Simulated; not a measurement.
## Si₂NH₅: geometry relaxation

- system: Si₂NH₅
- method: B3LYP/def2-SVP, RKS

Figures and captions count atoms from 1; the log counts them from 0 in places.

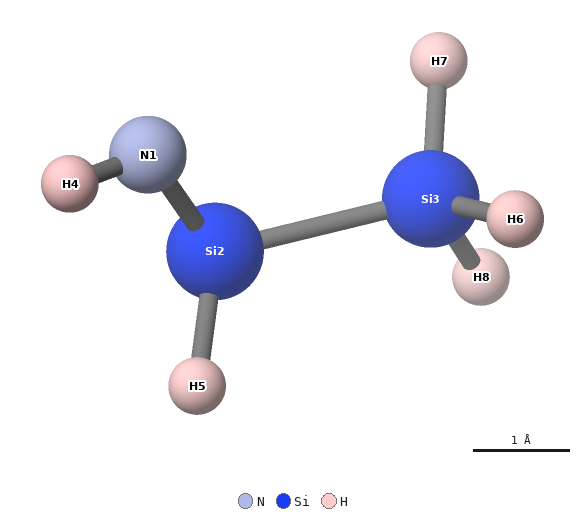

*The structure as given in the input (ball-and-stick view, seen at a tilt; atoms are numbered from 1 in the order of the input).*

Bond lengths as drawn: H–N 1.01 Å, H–Si 1.49 Å, N–Si 1.73 Å and Si–Si 2.34 Å.

**Input**
```yaml
crystal:
  periodic: [false, false, false]
  atoms:
    - symbol: N
      position_ang: [-0.800100, 0.840300, -1.401300]
    - symbol: Si
      position_ang: [-0.412600, 0.902100, 0.278900]
    - symbol: Si
      position_ang: [0.627800, -1.077000, 0.962500]
    - symbol: H
      position_ang: [-0.920900, 1.689300, -1.930000]
    - symbol: H
      position_ang: [0.461600, 2.102100, 0.448200]
    - symbol: H
      position_ang: [1.938500, -1.353900, 0.307200]
    - symbol: H
      position_ang: [-0.282400, -2.217000, 0.659800]
    - symbol: H
      position_ang: [0.833300, -1.021900, 2.435300]
basis:
  gaussian:
    orbitals: def2-SVP
hamiltonian:
  xc: {name: B3LYP}
relax: {}
```

Run as:
```bash
dft run run.yaml --threads 1 --pin off --max-ram 3480MiB --events-out events.jsonl --progress --plain --runs-dir runs
```

**Output**
```
The last accepted step is kept in runs//last_step.txt (removed where the run ends without a failure and the disk answers)
Functional definition: B3LYP
  name "B3LYP"
  parameter a0 = 0.2
  parameter ax = 0.72
  parameter ac = 0.81
  exchange = (1 - a0 - ax)*slater_x + ax*b88_x + a0*exact_x
  correlation = (1 - ac)*vwn_rpa_c + ac*lyp_c
783 factors; integrals over basis functions are off by at most 3.3e-4 eV
mean field evaluation 1: about -17308.1098 eV, gradient 6.7e1 eV
mean field evaluation 2: about -17201.9394 eV, gradient 1.5e2 eV
mean field evaluation 4: about -17319.2982 eV, gradient 7.6e0 eV
mean field evaluation 8: about -17319.5182 eV, gradient 5.1e-2 eV
mean field evaluation 16: about -17319.5215 eV, gradient 4.8e-5 eV
mean field -17319.52149159 eV, -636.4806752225 hartree, gradient 4.8e-5 eV, S^2 0.000000; 0 other end points of the search recorded, 0 dependent functions left out
the calculation of the forces begins
reference -17319.52174217 eV, -636.4806844313 hartree; 20, 20 occupied and 55, 55 virtual orbitals, 783 factors
relax step   1: F+E_penalty+E_count = -17319.52149159 eV  Δ(F+E_penalty+E_count) = +0.000e0 eV  max|allowed force component| = 3.843e0 eV/Å  Δτ_max = 0.0000 Å  (26 SCF iters, accepted)
these checks for a lower state are left out or cut short: starts, cluster_reference, orbital_swaps, neighbouring_geometries, increment
783 factors; integrals over basis functions are off by at most 2.3e-4 eV
mean field -17320.00400750 eV, -636.4984073552 hartree, gradient 1.9e-5 eV, S^2 0.000000; 0 other end points of the search recorded, 0 dependent functions left out
[... from here on the field's lines of each further geometry are left out, up to the last ...]
relax step   2: F+E_penalty+E_count = -17320.00400750 eV  Δ(F+E_penalty+E_count) = -4.825e-1 eV  max|allowed force component| = 2.971e0 eV/Å  Δτ_max = 0.1948 Å  (28 SCF iters, accepted)
relax step   3: F+E_penalty+E_count = -17320.14101254 eV  Δ(F+E_penalty+E_count) = -1.370e-1 eV  max|allowed force component| = 1.897e0 eV/Å  Δτ_max = 0.1948 Å  (27 SCF iters, accepted)
relax step   4: F+E_penalty+E_count = -17320.30480450 eV  Δ(F+E_penalty+E_count) = -1.638e-1 eV  max|allowed force component| = 2.393e-1 eV/Å  Δτ_max = 0.1999 Å  (27 SCF iters, accepted)
relax step   5: F+E_penalty+E_count = -17320.32303878 eV  Δ(F+E_penalty+E_count) = -1.823e-2 eV  max|allowed force component| = 1.202e-1 eV/Å  Δτ_max = 0.0624 Å  (23 SCF iters, accepted)
relax step   6: F+E_penalty+E_count = -17320.32865283 eV  Δ(F+E_penalty+E_count) = -5.614e-3 eV  max|allowed force component| = 8.138e-2 eV/Å  Δτ_max = 0.0586 Å  (24 SCF iters, accepted)
relax step   7: F+E_penalty+E_count = -17320.33088335 eV  Δ(F+E_penalty+E_count) = -2.231e-3 eV  max|allowed force component| = 6.902e-2 eV/Å  Δτ_max = 0.0571 Å  (23 SCF iters, accepted)
relax step   8: F+E_penalty+E_count = -17320.33172632 eV  Δ(F+E_penalty+E_count) = -8.430e-4 eV  max|allowed force component| = 3.236e-2 eV/Å  Δτ_max = 0.0304 Å  (24 SCF iters, accepted)
relax step   9: F+E_penalty+E_count = -17320.33209808 eV  Δ(F+E_penalty+E_count) = -3.718e-4 eV  max|allowed force component| = 3.288e-2 eV/Å  Δτ_max = 0.0227 Å  (24 SCF iters, accepted)
relax step  10: F+E_penalty+E_count = -17320.33289452 eV  Δ(F+E_penalty+E_count) = -7.964e-4 eV  max|allowed force component| = 8.582e-2 eV/Å  Δτ_max = 0.0738 Å  (23 SCF iters, accepted)
relax step  11: F+E_penalty+E_count = -17320.33350366 eV  Δ(F+E_penalty+E_count) = -6.091e-4 eV  max|allowed force component| = 1.061e-1 eV/Å  Δτ_max = 0.0399 Å  (24 SCF iters, accepted)
relax step  12: F+E_penalty+E_count = -17320.33424972 eV  Δ(F+E_penalty+E_count) = -7.461e-4 eV  max|allowed force component| = 9.684e-2 eV/Å  Δτ_max = 0.0874 Å  (23 SCF iters, accepted)
relax step  13: F+E_penalty+E_count = -17320.33468808 eV  Δ(F+E_penalty+E_count) = -4.384e-4 eV  max|allowed force component| = 6.483e-2 eV/Å  Δτ_max = 0.0149 Å  (24 SCF iters, accepted)
relax step  14: F+E_penalty+E_count = -17320.33557023 eV  Δ(F+E_penalty+E_count) = -8.822e-4 eV  max|allowed force component| = 6.704e-3 eV/Å  Δτ_max = 0.0240 Å  (24 SCF iters, accepted)
relax step  15: F+E_penalty+E_count = -17320.33571973 eV  Δ(F+E_penalty+E_count) = -1.495e-4 eV  max|allowed force component| = 1.568e-2 eV/Å  Δτ_max = 0.0272 Å  (24 SCF iters, accepted)
relax step  16: F+E_penalty+E_count = -17320.33581065 eV  Δ(F+E_penalty+E_count) = -9.092e-5 eV  max|allowed force component| = 3.315e-2 eV/Å  Δτ_max = 0.0439 Å  (24 SCF iters, accepted)
relax step  17: F+E_penalty+E_count = -17320.33584983 eV  Δ(F+E_penalty+E_count) = -3.918e-5 eV  max|allowed force component| = 2.424e-2 eV/Å  Δτ_max = 0.0072 Å  (22 SCF iters, accepted)
relax step  18: F+E_penalty+E_count = -17320.33589541 eV  Δ(F+E_penalty+E_count) = -4.559e-5 eV  max|allowed force component| = 1.630e-2 eV/Å  Δτ_max = 0.0032 Å  (19 SCF iters, accepted)
relax step  19: F+E_penalty+E_count = -17320.33594190 eV  Δ(F+E_penalty+E_count) = -4.649e-5 eV  max|allowed force component| = 1.369e-2 eV/Å  Δτ_max = 0.0129 Å  (23 SCF iters, accepted)
relax step  20: F+E_penalty+E_count = -17320.33589004 eV  Δ(F+E_penalty+E_count) = +5.186e-5 eV  max|allowed force component| = 2.316e-2 eV/Å  Δτ_max = 0.0144 Å  (22 SCF iters, rejected (line search))
the calculation of the forces begins
reference -17320.33621698 eV, -636.5106158284 hartree; 20, 20 occupied and 55, 55 virtual orbitals, 783 factors
relax step  21: F+E_penalty+E_count = -17320.33595907 eV  Δ(F+E_penalty+E_count) = -1.716e-5 eV  max|allowed force component| = 7.215e-3 eV/Å  Δτ_max = 0.0070 Å  (22 SCF iters, accepted)
783 factors; integrals over basis functions are off by at most 2.6e-4 eV
mean field evaluation 128: about -17310.4197 eV, gradient 6.6e1 eV
```

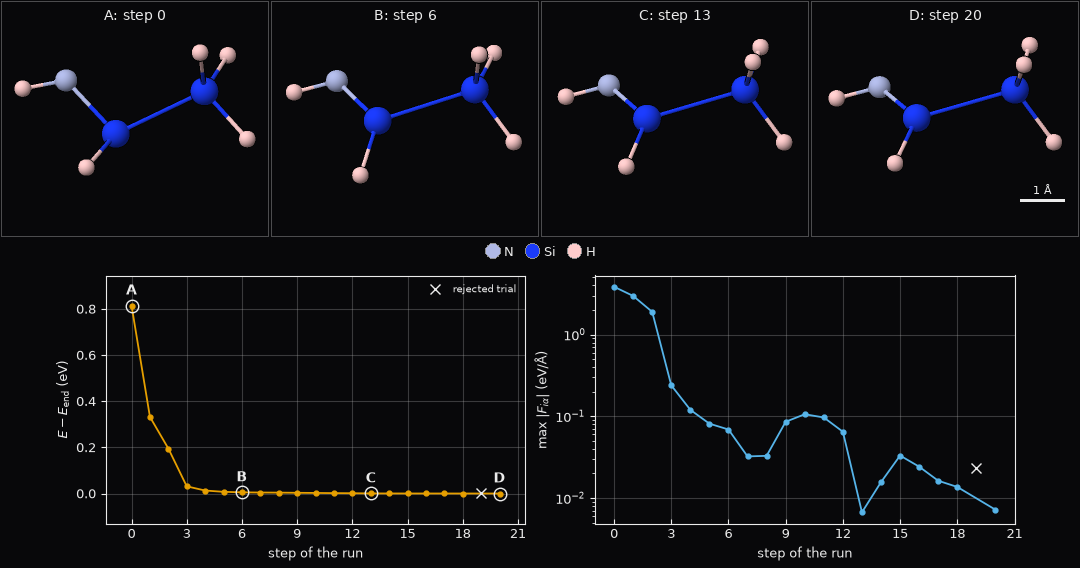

*Frames of the relaxation (ball-and-stick view, seen at a tilt) above the curves, on which the letters mark them (the first geometry is step 0 here and step 1 in the log).*

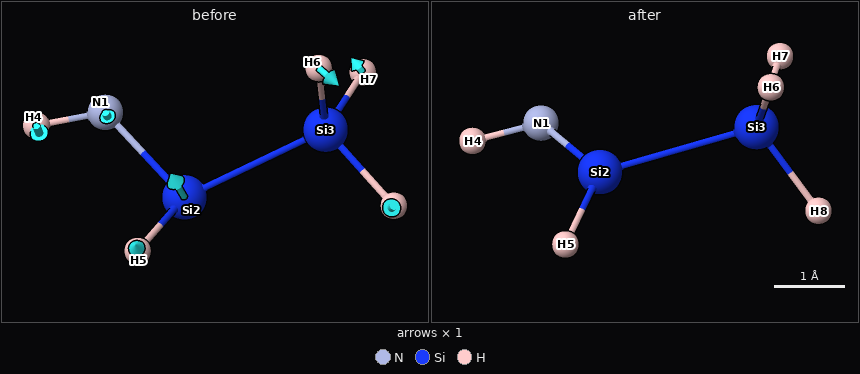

*Before (left) and after (right) the relaxation, at one scale (ball-and-stick view, seen at a tilt). The teal arrows give the displacements, at true length.*

Si2 moves most after the best rigid fit: 0.61 Å. Largest moves by element: Si 0.61 Å, H 0.49 Å, N 0.32 Å. Among the contacts that change: N1–Si2 1.725 → 1.616 Å, N1–H4 1.007 → 1.022 Å, Si2–H5 1.494 → 1.504 Å, Si2–Si3 2.338 → 2.344 Å. Among the angles that change: N1–Si2–H5 105.7° → 127.1°, N1–Si2–Si3 110.8° → 117.4°, Si2–Si3–H6 114.8° → 109.6°. After 20 geometry steps the energy has fallen by 0.814 eV. Largest force component: 3.8 eV/Å at the start, 0.0072 eV/Å at the end. The line search rejected the trial step at point 19 (counted from 0) and went back. (Atoms are counted from 1 in the order of the input.)

```
mean field -17320.33595907 eV, -636.5106063503 hartree, gradient 1.4e-5 eV, S^2 0.000000; 1 other end points of the search recorded, 0 dependent functions left out
the calculation of the forces begins
reference -17320.33621698 eV, -636.5106158284 hartree; 20, 20 occupied and 55, 55 virtual orbitals, 783 factors
Total energy: -17320.33621698 eV, -636.5106158284 hartree
Atom 0 at    -1.074912     0.834950    -1.250137 Å, force    -0.003583    -0.002075    -0.003551 eV/Å
Atom 1 at     0.059283     0.902839    -0.101726 Å, force     0.007109     0.001132     0.007215 eV/Å
Atom 2 at     0.658788    -1.107594     0.944742 Å, force     0.000476    -0.002633    -0.001054 eV/Å
Atom 3 at    -1.362602     1.690554    -1.729385 Å, force    -0.003459     0.002712    -0.003804 eV/Å
Atom 4 at     0.787794     2.126384     0.382257 Å, force    -0.000063    -0.001307    -0.000163 eV/Å
Atom 5 at     2.114400    -1.367545     0.735659 Å, force     0.000272     0.000887     0.000034 eV/Å
Atom 6 at    -0.149790    -2.214167     0.365517 Å, force    -0.000385     0.000844    -0.000209 eV/Å
Atom 7 at     0.412239    -1.001420     2.413674 Å, force    -0.000366     0.000439     0.001532 eV/Å
Dipole moment:     0.261506     0.173851     0.230681 e Å
```

**Trajectory as extended XYZ (Å, eV, eV/Å), 13 of the 21 frames kept, from step=1 to step=21**
```
8
Properties=species:S:1:pos:R:3:forces:R:3 step=1 energy=-17319.52149
N    -0.8001    0.8403   -1.4013   -0.0811  -1.3748   2.8438
Si   -0.4126    0.9021    0.2789    0.5992   0.4403  -3.8432
Si    0.6278   -1.0770    0.9625   -0.3809  -0.5230   0.2772
H    -0.9209    1.6893   -1.9300    0.0172   0.8365  -0.1446
H     0.4616    2.1021    0.4482   -0.1896   0.3498   0.8583
H     1.9385   -1.3539    0.3072    0.0013   0.2653  -0.0820
H    -0.2824   -2.2170    0.6598   -0.0297  -0.0108  -0.0009
H     0.8333   -1.0219    2.4353    0.0635   0.0168   0.0914
8
Properties=species:S:1:pos:R:3:forces:R:3 step=3 energy=-17320.14101
N    -0.8844    0.7627   -1.4552    0.8243   0.9867   1.7798
Si   -0.1040    0.9059    0.0418   -0.7167   0.2506  -1.8968
Si    0.5971   -1.1353    1.0055    0.1823   0.3606  -0.2088
H    -1.0462    1.6997   -1.9014    0.1377  -0.7903   0.3337
H     0.4674    2.2300    0.6054   -0.3123  -0.6395  -0.1177
H     1.9267   -1.3013    0.3366   -0.0170  -0.1938   0.1263
H    -0.3175   -2.2492    0.6488   -0.0429   0.0048  -0.0071
H     0.8060   -1.0483    2.4790   -0.0552   0.0208  -0.0095
8
Properties=species:S:1:pos:R:3:forces:R:3 step=4 energy=-17320.30480
N    -0.8837    0.8127   -1.4413    0.0867   0.0819   0.1513
Si   -0.0832    0.8863   -0.0361    0.2393  -0.1557   0.0741
Si    0.6372   -1.1120    0.9465    0.1250   0.0471  -0.0540
H    -1.0985    1.7073   -1.8820   -0.1512   0.0951  -0.1532
H     0.4261    2.0868    0.7190   -0.1258   0.0887  -0.1220
H     1.9933   -1.4478    0.3934   -0.1479   0.0080   0.0749
H    -0.3225   -2.2081    0.6457    0.0146  -0.0436   0.0747
H     0.7765   -0.8612    2.4154   -0.0407  -0.1215  -0.0458
8
Properties=species:S:1:pos:R:3:forces:R:3 step=6 energy=-17320.32865
N    -0.9009    0.8252   -1.4061    0.0769   0.0282   0.0401
Si   -0.0178    0.9004   -0.0523   -0.0474   0.0080  -0.0391
Si    0.6562   -1.1132    0.9438   -0.0814   0.0041  -0.0212
H    -1.1704    1.6980   -1.8668   -0.0374  -0.0304   0.0096
H     0.4446    2.1437    0.6566    0.0146   0.0033  -0.0142
H     2.0166   -1.4743    0.4600    0.0735  -0.0241  -0.0319
H    -0.3073   -2.1981    0.6058    0.0147   0.0219   0.0030
H     0.7242   -0.9176    2.4196   -0.0135  -0.0109   0.0537
8
Properties=species:S:1:pos:R:3:forces:R:3 step=8 energy=-17320.33173
N    -0.9180    0.8166   -1.3685   -0.0016   0.0188   0.0039
Si    0.0071    0.9186   -0.0481   -0.0244  -0.0192  -0.0278
Si    0.6576   -1.1057    0.9441   -0.0102   0.0088   0.0098
H    -1.2274    1.6588   -1.8586    0.0208  -0.0158   0.0324
H     0.5169    2.1666    0.6183    0.0037   0.0071  -0.0079
H     2.0386   -1.4605    0.5027    0.0086  -0.0036  -0.0023
H    -0.2962   -2.1750    0.5407    0.0091   0.0035  -0.0033
H     0.6667   -0.9554    2.4299   -0.0060   0.0003  -0.0047
8
Properties=species:S:1:pos:R:3:forces:R:3 step=9 energy=-17320.33210
N    -0.9285    0.8176   -1.3596   -0.0022  -0.0060  -0.0033
Si    0.0103    0.9179   -0.0494   -0.0150   0.0074  -0.0261
Si    0.6590   -1.1056    0.9449   -0.0146  -0.0008   0.0092
H    -1.2367    1.6580   -1.8527    0.0166  -0.0034   0.0329
H     0.5341    2.1677    0.6036    0.0045  -0.0042  -0.0049
H     2.0453   -1.4576    0.5163    0.0014   0.0043   0.0036
H    -0.2887   -2.1748    0.5261    0.0114   0.0050   0.0020
H     0.6503   -0.9594    2.4316   -0.0020  -0.0022  -0.0133
8
Properties=species:S:1:pos:R:3:forces:R:3 step=11 energy=-17320.33350
N    -0.9797    0.8246   -1.3253   -0.0005  -0.0913   0.0099
Si    0.0294    0.9108   -0.0684    0.0104   0.1061   0.0206
Si    0.6596   -1.1065    0.9462    0.0096  -0.0526   0.0098
H    -1.2846    1.6674   -1.8128   -0.0003   0.0565  -0.0061
H     0.6221    2.1608    0.5319   -0.0094  -0.0636  -0.0196
H     2.0757   -1.4308    0.5894   -0.0421   0.0155   0.0184
H    -0.2464   -2.1885    0.4660    0.0309   0.0314   0.0187
H     0.5691   -0.9738    2.4335    0.0013  -0.0020  -0.0517
8
Properties=species:S:1:pos:R:3:forces:R:3 step=13 energy=-17320.33469
N    -1.0219    0.8263   -1.2985    0.0035  -0.0226   0.0383
Si    0.0435    0.9070   -0.0866    0.0096   0.0648   0.0325
Si    0.6562   -1.1067    0.9457    0.0402  -0.0516   0.0078
H    -1.3222    1.6792   -1.7733    0.0073   0.0250  -0.0222
H     0.7019    2.1453    0.4701   -0.0344  -0.0627  -0.0361
H     2.0954   -1.3964    0.6519   -0.0620   0.0038   0.0210
H    -0.2061   -2.2044    0.4223    0.0331   0.0394   0.0161
H     0.4984   -0.9863    2.4289    0.0027   0.0038  -0.0575
8
Properties=species:S:1:pos:R:3:forces:R:3 step=14 energy=-17320.33557
N    -1.0352    0.8280   -1.2878    0.0028   0.0044   0.0049
Si    0.0435    0.9056   -0.0870   -0.0043  -0.0008  -0.0053
Si    0.6588   -1.1079    0.9454   -0.0022   0.0036  -0.0037
H    -1.3243    1.6844   -1.7652    0.0006  -0.0067   0.0029
H     0.7139    2.1398    0.4501    0.0040   0.0011   0.0007
H     2.0983   -1.3940    0.6702    0.0019   0.0005  -0.0008
H    -0.1937   -2.2042    0.4116    0.0010  -0.0024  -0.0005
H     0.4839   -0.9875    2.4234   -0.0037   0.0003   0.0017
8
Properties=species:S:1:pos:R:3:forces:R:3 step=16 energy=-17320.33581
N    -1.0651    0.8306   -1.2632    0.0331   0.0247   0.0312
Si    0.0540    0.9036   -0.0979   -0.0223  -0.0033  -0.0220
Si    0.6587   -1.1073    0.9450    0.0063  -0.0117   0.0089
H    -1.3488    1.6906   -1.7382   -0.0045  -0.0142  -0.0019
H     0.7652    2.1316    0.4015   -0.0053  -0.0076  -0.0053
H     2.1105   -1.3758    0.7165   -0.0099   0.0040  -0.0008
H    -0.1635   -2.2111    0.3789    0.0040   0.0057   0.0018
H     0.4342   -0.9983    2.4180   -0.0015   0.0025  -0.0119
8
Properties=species:S:1:pos:R:3:forces:R:3 step=18 energy=-17320.33590
N    -1.0682    0.8319   -1.2584    0.0106   0.0163   0.0080
Si    0.0557    0.9028   -0.0989   -0.0062  -0.0085  -0.0059
Si    0.6588   -1.1080    0.9449   -0.0016   0.0024  -0.0007
H    -1.3525    1.6909   -1.7344   -0.0062  -0.0083  -0.0040
H     0.7727    2.1290    0.3949    0.0006   0.0004  -0.0001
H     2.1116   -1.3718    0.7217    0.0002  -0.0009   0.0029
H    -0.1585   -2.2129    0.3749    0.0004   0.0004  -0.0005
H     0.4256   -0.9978    2.4158    0.0022  -0.0018   0.0003
8
Properties=species:S:1:pos:R:3:forces:R:3 step=19 energy=-17320.33594
N    -1.0730    0.8340   -1.2528   -0.0040  -0.0001  -0.0068
Si    0.0574    0.9025   -0.1007    0.0137   0.0007   0.0116
Si    0.6589   -1.1077    0.9448   -0.0019  -0.0011  -0.0011
H    -1.3585    1.6907   -1.7314   -0.0074   0.0023  -0.0051
H     0.7824    2.1268    0.3867   -0.0005  -0.0009  -0.0007
H     2.1136   -1.3690    0.7312   -0.0002   0.0004  -0.0008
H    -0.1531   -2.2132    0.3684    0.0012  -0.0004   0.0012
H     0.4175   -1.0001    2.4145   -0.0009  -0.0009   0.0017
8
Properties=species:S:1:pos:R:3:forces:R:3 step=21 energy=-17320.33596
N    -1.0749    0.8349   -1.2501   -0.0036  -0.0021  -0.0036
Si    0.0593    0.9028   -0.1017    0.0071   0.0011   0.0072
Si    0.6588   -1.1076    0.9447    0.0005  -0.0026  -0.0011
H    -1.3626    1.6906   -1.7294   -0.0035   0.0027  -0.0038
H     0.7878    2.1264    0.3823   -0.0001  -0.0013  -0.0002
H     2.1144   -1.3675    0.7357    0.0003   0.0009   0.0000
H    -0.1498   -2.2142    0.3655   -0.0004   0.0008  -0.0002
H     0.4122   -1.0014    2.4137   -0.0004   0.0004   0.0015
```

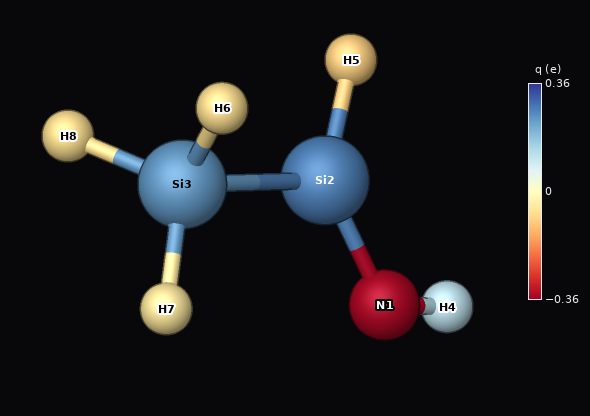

*Mulliken charges, as the colour of each atom (ball-and-stick view, seen at a tilt; atoms are numbered from 1 in the order of the input).*

By element: N −0.34, Si +0.24 to +0.27 and H −0.09 to +0.12 e.

**Results in brief**

- outcome: converged
- total energy: −636.510616 hartree
- basis functions: 75
- largest force: 0.010 eV/Å
- SCF solution under orbital rotations: stable
- dipole moment: 1.87 D
- hardware: 1 thread of Arm Neoverse V1, 24 GiB of memory available, shared host
- wall time: 47 s
- peak memory: 0.14 GiB
